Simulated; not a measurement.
# Cd4H: one candidate of a structure search, part 2 of 3

Aim: relax a trial structure of Cd4H and see where it ends.

DFT PBE, scalar-relativistic, plane waves, PAW.

### 4 Final relaxation

The end of the coarse run is made exact in the group found at a tolerance of 0.06 Å and reduced to its primitive cell.

input.yaml reads:

```yaml
crystal:
  lattice:
    - [0.0, 3.8427099454, 5.157948898]
    - [2.8855963852, 0.0, 5.157948898]
    - [2.8855963852, 3.8427099454, 0.0]
  atoms:
    - { symbol: Cd, position: [0.0, 0.5, 0.5] }
    - { symbol: Cd, position: [0.5, 0.0, 0.0] }
    - { symbol: Cd, position: [0.5, 0.5, 0.0] }
    - { symbol: Cd, position: [0.0, 0.0, 0.5] }
    - { symbol: H, position: [0.0, 0.0, 0.0] }
basis:
  ecutwfc: 420
kpoints:
  mp_grid: { grid: [10, 10, 10] }
hamiltonian:
  xc: pbe
scf:
  occupations: { method: gaussian, width: 0.1 }
output:
  forces: true
  stress: true
  eigenvalues: true
  write_density: true
  write_potential: true
  elf: true
  volumetric_format: npy
relax:
  adjacent_minimum: "off"
  f_tol: 0.01
  max_steps: 80
  cell: { stress_tol: 0.05 }
```

Launch:

```
$ dft run input.yaml --threads 1 --pin off --max-ram 2560MiB --backend cpu --events-out ev --progress --plain --runs-dir out
```

The program printed:

```text
Warning: RAYON_NUM_THREADS=1 ignored (pool sized by the plan → 1); use --threads N
Engine: dft, x86_64-unknown-linux-gnu
Pseudopotentials: kind: paw
Pseudopotential: Cd, paw, valence charge 20, recommended cutoff 420 eV (normal), Cd.paw
Pseudopotential: H, paw, valence charge 1, recommended cutoff 420 eV (normal), H.paw
Functional definition: PBE
  parameter kappa = 0.804
  parameter beta = 0.06672455060314922
  exchange = pbe_x(kappa = kappa, mu = beta*pi^2/3)
  correlation = pbe_c(beta = beta)
Crystal: 5 atoms, lattice volume = 114.388 Å³
Basis set: ecut = 420 eV, 2225 PW (Γ), exchange–correlation on 90×80×72 points (8 copies of the dense FFT grid, shifted against one another)
Bands: 49, of which v1, the nominal top of the filled ones, is band 41 counted from 1 (40 counted from 0)
Symmetry: 8 space group operations
Space group: Fmmm (ITA 69), of the structure as read, at distance tolerance 4.9e-5 Å
k-points: 171 of 1000
Non-local potential: Cd, projectors of the file, l = 0: 3, l = 1: 2, l = 2: 2, l = 3: 1
Non-local potential: H, projectors of the file, l = 0: 2, l = 1: 1
PAW form: soft (Blöchl's): semilocal exchange-correlation on the pseudo side does not see the compensation charge
PAW one-centre angular grid: Cd, 590 points (default); XC on 64 Gauss nodes
PAW one-centre angular grid: H, 110 points (default); XC on 64 Gauss nodes
Initial density: superposition of atomic densities (neutral atoms: chi_scale 0, normalization atom), corrected by the library's trained network
Initial wavefunctions: pseudopotential atomic-orbital guess
Functional: x = pbe(κ = 0.804, μ = 0.2195149727645171), c = pbe(β = 0.06672455060314922)
SCF iter   1: F=—  HF=-33032.269525 eV  |F-HF|=—  |Δ(HF+E_count)|=         —  Δρ=3.34e-3  dr2=2.86e-2  ethr=1.77e-3  ⟨swp⟩=7.1  Hψ=29719  notcnv=0  defer=25
preconditioner: auto → LDOS  [metal: Δε(μ)=0.031 eV  Ē_g=12.135 eV  σ=0.100 eV  W_gap=0.17  n_scr=32 (ndim 8)  ℏωp=24.3 eV  f_vac=0.100  D(μ)=1.62/eV (n_scr^D=10)  β→1.0]
SCF iter   2: F=—  HF=-33032.263463 eV  |F-HF|=—  |Δ(HF+E_count)|=   6.06e-3  Δρ=1.48e-3  dr2=1.98e-3  ethr=3.54e-5  ⟨swp⟩=2.8  Hψ=13807  notcnv=0  defer=46
SCF iter   3: F=—  HF=-33032.263788 eV  |F-HF|=—  |Δ(HF+E_count)|=   3.25e-4  Δρ=1.64e-3  dr2=2.24e-3  ethr=2.44e-6  ⟨swp⟩=2.0  Hψ=14897  notcnv=0  defer=46
SCF iter   4: F=—  HF=-33032.262988 eV  |F-HF|=—  |Δ(HF+E_count)|=   8.00e-4  Δρ=1.25e-4  dr2=1.43e-5  ethr=2.44e-6  ⟨swp⟩=2.0  Hψ=14582  notcnv=0  defer=46
SCF iter   5: F=—  HF=-33032.262984 eV  |F-HF|=—  |Δ(HF+E_count)|=   4.68e-6  Δρ=4.12e-5  dr2=1.61e-6  ethr=1.76e-8  ⟨swp⟩=2.0  Hψ=14641  notcnv=0  defer=46
SCF iter   6: F=—  HF=-33032.262983 eV  |F-HF|=—  |Δ(HF+E_count)|=   3.96e-8  Δρ=2.84e-5  dr2=7.16e-7  ethr=1.98e-9  ⟨swp⟩=2.0  Hψ=14545  notcnv=0  defer=46
SCF iter   7: F=-33032.262983 eV  HF=-33032.262983 eV  |F-HF|=6.74e-9  |Δ(HF+E_count)|=   1.90e-7  Δρ=4.30e-6  dr2=1.62e-8  ethr=1.23e-10  ⟨swp⟩=10.3  Hψ=53504  notcnv=0
SCF 1 converged in 7 iterations: F = -33032.262983 eV  dr2 = 1.62e-8
relax step   1: F+E_penalty+E_count = -33032.26298329 eV  Δ(F+E_penalty+E_count) = +0.000e0 eV  max|allowed force component| = 2.575e-28 eV/Å  Δτ_max = 0.0000 Å  P = -0.287 GPa  Ω = 114.388 Å³  (7 SCF iters, dr2 threshold 1.00e-7 eV, accepted)
Crystal: 5 atoms, lattice volume = 110.619 Å³
Basis set: ecut = 420 eV, 2157 PW (Γ), exchange–correlation on 90×80×72 points (8 copies of the dense FFT grid, shifted against one another)
Initial density: handed on by an earlier stage of this run
Initial wavefunctions: those handed on with the density
iter 1 solved again at ethr=7.75e-6 eV; its pass at ethr=3.10e-3 eV (dr2=6.27e-3 eV) is discarded
SCF iter   1: F=—  HF=-33032.324923 eV  |F-HF|=—  |Δ(HF+E_count)|=         —  Δρ=1.37e-3  dr2=6.43e-3  ethr=7.75e-6  ⟨swp⟩=2.1  Hψ=40713  notcnv=0
preconditioner: auto → LDOS  [metal: Δε(μ)=0.010 eV  Ē_g=12.169 eV  σ=0.100 eV  W_gap=0.06  n_scr=32 (ndim 8)  ℏωp=24.7 eV  f_vac=0.064  D(μ)=1.37/eV (n_scr^D=2)  β→1.0]
SCF iter   2: F=—  HF=-33032.323831 eV  |F-HF|=—  |Δ(HF+E_count)|=   1.09e-3  Δρ=6.01e-4  dr2=3.43e-4  ethr=7.75e-6  ⟨swp⟩=2.2  Hψ=10815  notcnv=0
SCF iter   3: F=—  HF=-33032.323890 eV  |F-HF|=—  |Δ(HF+E_count)|=   5.83e-5  Δρ=5.75e-4  dr2=2.80e-4  ethr=4.24e-7  ⟨swp⟩=2.0  Hψ=14980  notcnv=0
SCF iter   4: F=—  HF=-33032.323796 eV  |F-HF|=—  |Δ(HF+E_count)|=   9.34e-5  Δρ=4.93e-5  dr2=4.23e-6  ethr=3.45e-7  ⟨swp⟩=2.0  Hψ=13550  notcnv=0
SCF iter   5: F=-33032.323798 eV  HF=-33032.323798 eV  |F-HF|=7.95e-8  |Δ(HF+E_count)|=   1.98e-6  Δρ=9.77e-6  dr2=1.40e-7  ethr=6.17e-10  ⟨swp⟩=10.5  Hψ=56801  notcnv=0
SCF 2 converged in 5 iterations: F = -33032.323798 eV  dr2 = 1.40e-7
relax step   2: F+E_penalty+E_count = -33032.32379824 eV  Δ(F+E_penalty+E_count) = -6.081e-2 eV  max|allowed force component| = 1.298e-28 eV/Å  Δτ_max = 0.0000 Å  P = -0.126 GPa  Ω = 110.619 Å³  energy of the carried Pulay correction = +1.524e-3 eV  (5 SCF iters, dr2 threshold 5.00e-7 eV, accepted)
Crystal: 5 atoms, lattice volume = 107.292 Å³
Basis set: ecut = 420 eV, 2115 PW (Γ), exchange–correlation on 90×80×72 points (8 copies of the dense FFT grid, shifted against one another)
iter 1 solved again at ethr=1.56e-5 eV; its pass at ethr=3.10e-3 eV (dr2=1.26e-2 eV) is discarded
SCF iter   1: F=—  HF=-33032.375356 eV  |F-HF|=—  |Δ(HF+E_count)|=         —  Δρ=1.98e-3  dr2=1.29e-2  ethr=1.56e-5  ⟨swp⟩=2.2  Hψ=43720  notcnv=0
preconditioner: auto → LDOS  [metal: Δε(μ)=0.004 eV  Ē_g=12.230 eV  σ=0.100 eV  W_gap=0.03  n_scr=32 (ndim 8)  ℏωp=25.1 eV  f_vac=0.021  D(μ)=1.67/eV (n_scr^D=10)  β→1.0]
SCF iter   2: F=—  HF=-33032.372829 eV  |F-HF|=—  |Δ(HF+E_count)|=   2.53e-3  Δρ=6.87e-4  dr2=4.34e-4  ethr=1.56e-5  ⟨swp⟩=2.0  Hψ=8877  notcnv=0
SCF iter   3: F=—  HF=-33032.373021 eV  |F-HF|=—  |Δ(HF+E_count)|=   1.92e-4  Δρ=7.68e-4  dr2=4.72e-4  ethr=5.35e-7  ⟨swp⟩=2.0  Hψ=15326  notcnv=0
SCF iter   4: F=—  HF=-33032.372877 eV  |F-HF|=—  |Δ(HF+E_count)|=   1.44e-4  Δρ=1.29e-4  dr2=1.54e-5  ethr=5.35e-7  ⟨swp⟩=2.0  Hψ=14409  notcnv=0
SCF iter   5: F=-33032.372874 eV  HF=-33032.372874 eV  |F-HF|=2.28e-7  |Δ(HF+E_count)|=   3.00e-6  Δρ=2.55e-5  dr2=4.63e-7  ethr=6.17e-10  ⟨swp⟩=8.4  Hψ=64632  notcnv=0
SCF 3 converged in 5 iterations: F = -33032.372874 eV  dr2 = 4.63e-7
relax step   3: F+E_penalty+E_count = -33032.37287353 eV  Δ(F+E_penalty+E_count) = -4.908e-2 eV  max|allowed force component| = 8.078e-29 eV/Å  Δτ_max = 0.0000 Å  P = +0.196 GPa  Ω = 107.292 Å³  energy of the carried Pulay correction = +2.908e-3 eV  (5 SCF iters, dr2 threshold 5.00e-7 eV, accepted)
[... 11 lines left out ...]
relax step   4: F+E_penalty+E_count = -33032.40180878 eV  Δ(F+E_penalty+E_count) = -2.894e-2 eV  max|allowed force component| = 1.729e-28 eV/Å  Δτ_max = 0.0000 Å  P = -0.211 GPa  Ω = 106.464 Å³  energy of the carried Pulay correction = +3.210e-3 eV  (6 SCF iters, dr2 threshold 5.00e-7 eV, accepted)
[... 11 lines left out ...]
relax step   5: F+E_penalty+E_count = -33032.39729961 eV  Δ(F+E_penalty+E_count) = +4.509e-3 eV  max|allowed force component| = 1.090e-28 eV/Å  Δτ_max = 0.0000 Å  P = +0.854 GPa  Ω = 103.234 Å³  energy of the carried Pulay correction = +4.616e-3 eV  (6 SCF iters, dr2 threshold 3.29e-7 eV, rejected (line search))
[... 14 lines left out ...]
relax step   6: F+E_penalty+E_count = -33032.40464008 eV  Δ(F+E_penalty+E_count) = -2.831e-3 eV  max|allowed force component| = 1.401e-28 eV/Å  Δτ_max = 0.0000 Å  P = +0.062 GPa  Ω = 105.410 Å³  energy of the carried Pulay correction = +3.659e-3 eV  (9 SCF iters, accepted)
[... 10 lines left out ...]
relax step   7: F+E_penalty+E_count = -33032.40500266 eV  Δ(F+E_penalty+E_count) = -3.626e-4 eV  max|allowed force component| = 3.141e-28 eV/Å  Δτ_max = 0.0000 Å  P = +0.041 GPa  Ω = 105.362 Å³  energy of the carried Pulay correction = +3.674e-3 eV  (5 SCF iters, dr2 threshold 1.06e-7 eV, accepted)
[... 9 lines left out ...]
relax step   8: F+E_penalty+E_count = -33032.40501733 eV  Δ(F+E_penalty+E_count) = -1.467e-5 eV  max|allowed force component| = 2.903e-28 eV/Å  Δτ_max = 0.0000 Å  P = +0.005 GPa  Ω = 105.445 Å³  energy of the carried Pulay correction = +3.637e-3 eV  (5 SCF iters, dr2 threshold 1.67e-8 eV, accepted)
Basis set: ecut = 420 eV, 2065 PW (Γ), exchange–correlation on 90×90×60 points (8 copies of the dense FFT grid, shifted against one another)
Initial wavefunctions: pseudopotential atomic-orbital guess (no wavefunctions were taken with the density)
iter 1 solved again at ethr=2.10e-8 eV; its pass at ethr=3.10e-3 eV (dr2=1.70e-5 eV) is discarded
SCF iter   1: F=—  HF=-33032.403373 eV  |F-HF|=—  |Δ(HF+E_count)|=         —  Δρ=2.82e-4  dr2=1.02e-5  ethr=2.10e-8  ⟨swp⟩=3.0  Hψ=51068  notcnv=0
preconditioner: auto → Kerker (q_TF=auto, 2.611 Å⁻¹)  [metal: Δε(μ)=0.021 eV  Ē_g=12.199 eV  σ=0.100 eV  W_gap=0.12  n_scr=32 (ndim 8)  ℏωp=25.3 eV  f_vac=0.000  D(μ)=1.64/eV (n_scr^D=10)]
SCF iter   2: F=—  HF=-33032.403467 eV  |F-HF|=—  |Δ(HF+E_count)|=   9.40e-5  Δρ=1.47e-4  dr2=2.88e-6  ethr=1.25e-8  ⟨swp⟩=2.0  Hψ=12445  notcnv=0
SCF iter   3: F=—  HF=-33032.403496 eV  |F-HF|=—  |Δ(HF+E_count)|=   2.88e-5  Δρ=2.07e-5  dr2=6.42e-8  ethr=3.56e-9  ⟨swp⟩=2.0  Hψ=12367  notcnv=0
SCF iter   4: F=—  HF=-33032.403496 eV  |F-HF|=—  |Δ(HF+E_count)|=   3.62e-7  Δρ=2.45e-6  dr2=2.61e-9  ethr=7.93e-11  ⟨swp⟩=2.0  Hψ=14252  notcnv=0
SCF iter   5: F=—  HF=-33032.403496 eV  |F-HF|=—  |Δ(HF+E_count)|=   4.58e-9  Δρ=2.77e-7  dr2=8.16e-11  ethr=3.22e-12  ⟨swp⟩=2.7  Hψ=15270  notcnv=0
SCF iter   6: F=-33032.403496 eV  HF=-33032.403496 eV  |F-HF|=1.46e-11  |Δ(HF+E_count)|=  5.09e-11  Δρ=9.46e-8  dr2=1.45e-11  ethr=1.00e-12  ⟨swp⟩=5.3  Hψ=31378  notcnv=0
SCF 9 converged in 6 iterations: F = -33032.403496 eV  dr2 = 1.45e-11
relax step   9: F+E_penalty+E_count = -33032.40349628 eV  Δ(F+E_penalty+E_count) = +1.521e-3 eV  max|allowed force component| = 3.004e-28 eV/Å  Δτ_max = 0.0000 Å  P = -0.016 GPa  Ω = 105.445 Å³  stress off target by 4.75e-2 GPa  SCF on the basis re-selected at this cell (its energy is not comparable with the rows above)  (6 SCF iters)
basis re-selected at this cell: Δ(F+E_penalty+E_count) = +1.521e-3 eV, ΔP = -0.021 GPa vs the last step (what re-selecting the basis moved, of the pressure what is left beyond the Pulay correction that the steps carried, after the strain that the cell walked since its last selection, with what the two solves' SCF thresholds leave and, on support functions, any second-order correction that the steps lacked; it is no measure of the basis error at this ecutwfc). The dense FFT grid was sized anew with the basis: this SCF ran on 45×45×30 points, the steps before it on 45×40×36, so part of this shift can come from that change (see relax.cell in the input reference). This SCF's stress stands 4.75e-2 GPa from its target on what of the cell is left free (relax.cell.stress_tol is 5.00e-2 GPa) and its largest allowed force component is 3.00e-28 eV/Å (relax.f_tol is 1.00e-2 eV/Å): within both
SCF converged after 6 iterations
Free energy (F): -33032.403496 eV
Harris-Foulkes:  -33032.403496 eV  (|F-HF|=1.46e-11)
Internal energy: -33032.395285 eV  (E = F + TS)
E sigma→0 (E₀):  -33032.399390 eV
Entropy (-TS):   -0.008212 eV (-1.642 meV/atom)
Fermi energy:    11.415024 eV
--- Per-component energies (eV) ---
  E_band       = -1810.715840
  E_kinetic    = 2030.906378
  E_local      = -13229.544370  (includes V_loc(G=0)·N_el)
  E_nonlocal   = 129.641982
  E_hartree    = 6155.706117
  E_xc         = -715.668134
  E_vxc        = -897.797243  (∫ρ·V_xc dr)
  E_paw        = -16329.396280  (= ΣΔE_a)
  E_vpaw       = -2155.334148  (= ΣTr[D̂ρ^β])
  E_aug_tail   = -0.000947  (compensation charges beyond the density's cutoff)
  E_ewald      = -11074.040029
  E_smearing   = -0.008212  (= −TS)
  E_closure    = 0.000000  (closes the sum)
  Σ components = -33032.403496   (vs F -33032.403496, Δ=0.00e0)
--- Forces (eV/Å), atoms counted from 1 ---
  atom   1  Cd    -0.00000000     0.00000000     0.00000000
  atom   2  Cd    -0.00000000    -0.00000000     0.00000000
  atom   3  Cd    -0.00000000     0.00000000     0.00000000
  atom   4  Cd    -0.00000000     0.00000000     0.00000000
  atom   5  H     -0.00000000    -0.00000000     0.00000000
  max |Σ_I F_I| component: 1.53e-27 eV/Å
--- Stress (GPa, compression-positive) ---
       -0.001034      -0.000000      -0.000000
       -0.000000      -0.047505      -0.000000
       -0.000000      -0.000000       0.001220
  P = ⅓ Tr σ = -0.0158 GPa (-0.158 kbar)
--- Band table (eV; the first three rows and the last of 171) ---
  k-point 0: bands = ["-91.4378", "-91.4351", "-91.3789", "-91.3763", "-52.5215", "-52.4961", "-52.4929", "-52.4872", "-52.4739", "-52.4697", "-52.4445", "-52.4374", "-52.4351", "-52.4229", "-52.4206", "-52.3998", "1.5047", "1.8763", "1.9560", "2.0134", "2.0574", "2.1970", "2.3314", "2.5028", "2.6502", "2.6509", "2.7635", "2.7751", "3.0621", "3.1118", "3.1803", "3.2939", "3.3103", "3.3428", "3.4120", "3.4166", "3.4873", "8.7130", "9.5254", "12.0233", "12.3379", "13.3421", "13.4801", "13.8130", "14.0006", "14.0834", "17.5179", "18.0714", "20.8759"]
  k-point 1: bands = ["-91.4377", "-91.4351", "-91.3788", "-91.3763", "-52.5207", "-52.4964", "-52.4926", "-52.4872", "-52.4740", "-52.4702", "-52.4444", "-52.4376", "-52.4343", "-52.4230", "-52.4207", "-52.4007", "1.5511", "1.9057", "1.9839", "2.0296", "2.0749", "2.2206", "2.3501", "2.5204", "2.6445", "2.6456", "2.7617", "2.7809", "3.0444", "3.1023", "3.1623", "3.2659", "3.2926", "3.3103", "3.3748", "3.4462", "3.4923", "8.4885", "9.8731", "11.2876", "11.8849", "12.9526", "13.4319", "13.8158", "14.8456", "15.1493", "17.6892", "17.9336", "20.2036"]
  k-point 2: bands = ["-91.4375", "-91.4353", "-91.3786", "-91.3765", "-52.5183", "-52.4972", "-52.4919", "-52.4872", "-52.4743", "-52.4714", "-52.4439", "-52.4382", "-52.4320", "-52.4230", "-52.4211", "-52.4033", "1.6813", "1.9911", "2.0640", "2.0697", "2.1330", "2.2878", "2.3979", "2.5632", "2.6292", "2.6407", "2.7493", "2.8068", "2.9884", "3.0674", "3.1126", "3.1679", "3.2217", "3.2370", "3.2715", "3.3394", "3.7475", "8.1799", "9.7448", "10.6296", "11.1792", "13.0187", "13.5445", "14.1791", "15.7110", "16.4675", "17.2206", "19.0653", "19.2600"]
  k-point 170: bands = ["-91.4377", "-91.4351", "-91.3789", "-91.3763", "-52.5208", "-52.4961", "-52.4894", "-52.4856", "-52.4737", "-52.4696", "-52.4451", "-52.4377", "-52.4366", "-52.4258", "-52.4212", "-52.3999", "1.5816", "1.9692", "2.0419", "2.3055", "2.3270", "2.3663", "2.4220", "2.4508", "2.6417", "2.6924", "2.8389", "2.8476", "2.8896", "2.9000", "2.9428", "3.0248", "3.0778", "3.1644", "3.3928", "3.4631", "4.3833", "5.2308", "11.5336", "11.7003", "11.9714", "13.3447", "14.6674", "16.5283", "16.8943", "17.0988", "17.1976", "17.8087", "17.8376"]
--- Relaxed structure (8 steps of the walk, 7 accepted, 1 SCFs on fresh bases) ---
  F+E_penalty+E_count = -33032.40349628 eV   max|allowed force component| = 3.004e-28 eV/Å   (the final SCF, on the basis selected at the relaxed cell)
  cell:  # Å, volume = 105.4447 Å³
    - [1.9955702964366707e-32, 3.243499534488555, 5.4814302041573555]
    - [2.965426057501125, 2.8306334560463904e-32, 5.4814302041573555]
    - [2.965426057501125, 3.243499534488555, 7.773681487573929e-33]
  atoms:
    - { symbol: Cd, position: [-2.7755575615628914e-17, 0.5, 0.4999999999999999] }
    - { symbol: Cd, position: [0.4999999999999999, 2.7755575615628914e-17, -2.7755575615628914e-17] }
    - { symbol: Cd, position: [0.4999999999999999, 0.5, -5.551115123125783e-17] }
    - { symbol: Cd, position: [-2.7755575615628914e-17, 2.7755575615628914e-17, 0.4999999999999999] }
    - { symbol: H, position: [-1.0045242130954603e-33, 8.233714005997945e-34, 1.1572233697852546e-33] }
```

It took 14 min on 1 thread of Intel Xeon at 2.50GHz (Skylake/Cascade Lake), shared host; peak memory 0.87 GiB.

Relaxation path:

| step | E - E(step 1) (eV/cell) | largest force component (eV/Å) | pressure (GPa) | volume (Å³) |
| --- | --- | --- | --- | --- |
| 1 | 0.0000 | 0.0000 | -0.29 | 114.39 |
| 2 | -0.0608 | 0.0000 | -0.13 | 110.62 |
| 3 | -0.1099 | 0.0000 | 0.20 | 107.29 |
| 4 | -0.1388 | 0.0000 | -0.21 | 106.46 |
| 5 | -0.1343 | 0.0000 | 0.85 | 103.23 |
| 6 | -0.1417 | 0.0000 | 0.06 | 105.41 |
| 7 | -0.1420 | 0.0000 | 0.04 | 105.36 |
| 8 | -0.1420 | 0.0000 | 0.01 | 105.44 |
| 9 | -0.1405 | 0.0000 | -0.02 | 105.44 |

Step 1 is the start. Step 9 repeats the geometry before it on a plane-wave basis chosen anew for that cell, so its energy need not be comparable with the rows above. Step 5 was tried and not accepted.

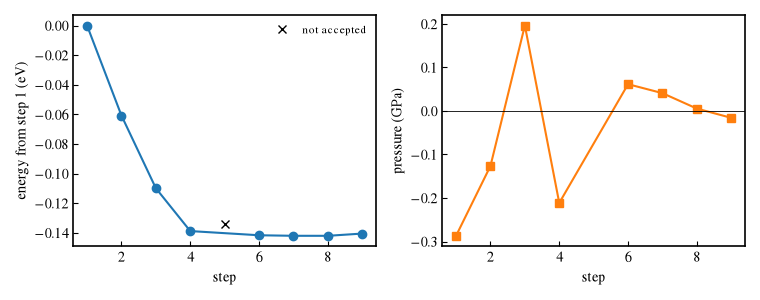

Energy and pressure along the relaxation.

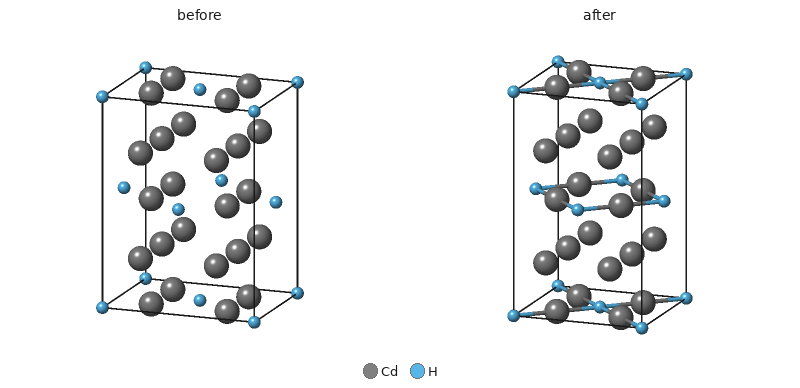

The structure before (left) and after (right) the relaxation, drawn at the same scale.

Lengths and angles in the start's conventional setting:

|  | before | after | change |
| --- | --- | --- | --- |
| a (Å) | 5.771 | 5.931 | +2.8 % |
| b (Å) | 7.685 | 6.487 | -15.6 % |
| c (Å) | 10.316 | 10.963 | +6.3 % |
| volume (Å³/atom) | 22.88 | 21.09 | -7.8 % |
| shortest distance (Å) | 2.403 | 2.197 | -8.5 % |
| space group (0.01 Å) | Fmmm | Fmmm | same |

The run keeps the 8 symmetry operations of the start, so it could not have lowered the symmetry.

Axes a, b and c in the maps are those of this run's conventional cell (a, b, c = 5.931, 6.487, 10.963 Å).

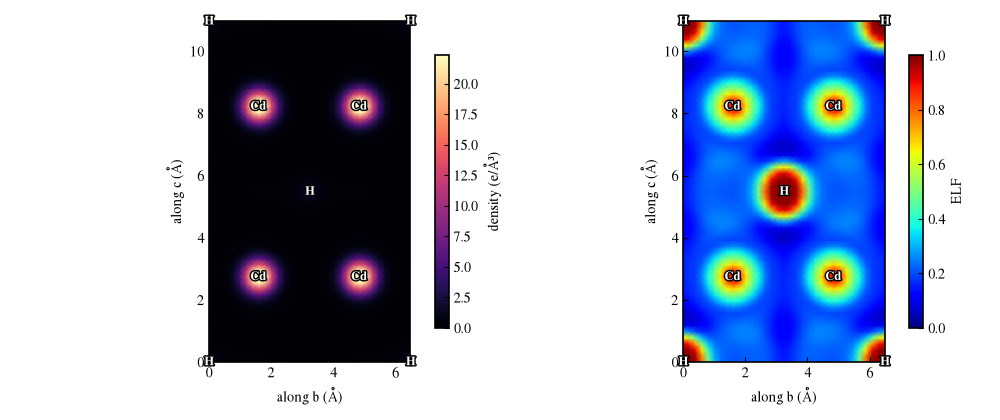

Density (left) and ELF (right) in a lattice plane of the grid's cell (edges 6.49 and 10.96 Å, at 0.000 of the third edge), which holds Cd and H. Only atoms in the plane are labelled; the density scale stops at 22.32 e/Å³. Both are smooth fields of the valence electrons: close to the nuclei they are not physical.

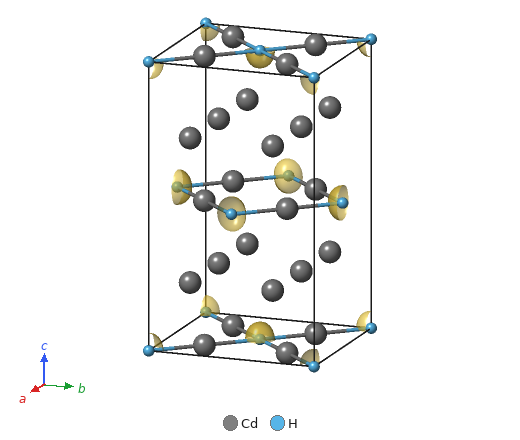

Surface of ELF = 0.85, drawn in one cell.

Outside the cores ELF peaks at 1.00 at H.

(Continued in part 3 of 3.)
